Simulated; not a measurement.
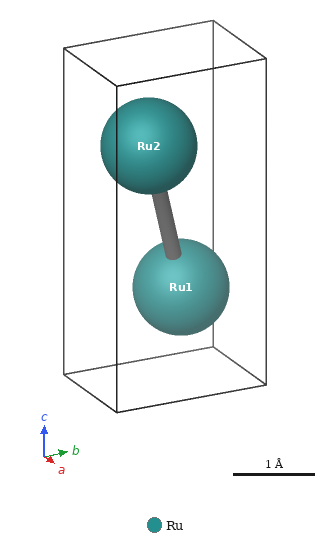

*The starting structure (ball-and-stick view of the cell of the calculation, seen slightly off an axis; atoms are numbered from 1 in the order of the input).*

Near neighbours in the crystal (not all of them lie inside the picture): Ru has 12 Ru at 2.54 to 2.60 Å.

**Geometry relaxation, with input and output: Ru**

- system: Ru (2 atoms in the cell)
- method: DFT, PBEsol, plane waves, PAW

Input
```yaml
crystal:
  lattice:
    - [2.5974392002, 0.0, 0.0]
    - [-1.2987196001, 2.2494483322, 0.0]
    - [0.0, 0.0, 4.1044176286]
  atoms:
    - { symbol: Ru, position: [0.3333333333, 0.6666666667, 0.25] }
    - { symbol: Ru, position: [0.6666666667, 0.3333333333, 0.75] }
kpoints:
  mp_grid: { grid: [18, 18, 10] }
scf:
  occupations: { method: fermi_dirac, width: 0.08 }
  max_iter: 60
hamiltonian:
  xc: pbesol
  pseudopotentials: { kind: paw }
output:
  forces: true
  stress: true
relax:
  f_tol: 0.005
  max_steps: 30
  cell: { stress_tol: 0.05, fix: [volume] }
basis:
  ENCUT: 60
```

Command:
```bash
dft run input.yaml --threads 1 --pin off --max-ram 2048MiB --backend cpu --events-out ev --progress --plain --runs-dir out
```

Log
```
Error: YAML parse error: error: line 25 column 3: unknown field `ENCUT`, expected one of ecutwfc, ecutrho_ratio, smooth_cutoff_half_width, xc_grid, low_memory, fft_grid_basis, precision, gaussian, splines
  --> <input>:25:3
   |
23 |   cell: { stress_tol: 0.05, fix: [volume] }
24 | basis:
25 |   ENCUT: 60
   |   ^ unknown field `ENCUT`, expected one of ecutwfc, ecutrho_ratio, smooth_cutoff_half_width, xc_grid, low_memory, fft_grid_basis, precision, gaussian, splines
```

Outcome

| quantity | value |
| --- | --- |
| outcome | refused by the program |
| space group (tolerance 0.01 Å) | P6₃/mmc (194) |
| hardware | 1 thread of Arm Neoverse N1, 98 GiB of memory available, shared host |

Diagnosis

A setting was made wrong on purpose: a keyword of another program (`basis.ENCUT`). The program refused the input: “YAML parse error: error: line 25 column 3: unknown field `ENCUT`, expected one of ecutwfc, ecutrho_ratio, smooth_cutoff_half_width, xc_grid, low_memory, fft_grid_basis, precision, gaussian, splines --> <input>:25:3 | 23 | cell: { stress_tol: 0.05, fix: [volume] } 24 | basis: 25 | ENCUT: 60 | ^ unknown field `ENCUT`, …”

Timing: the run behind this (2 atoms in its input) lasted 0.03 s of wall time on one thread of Arm Neoverse N1. The machine was shared, so the time is rough. The program was a development build.
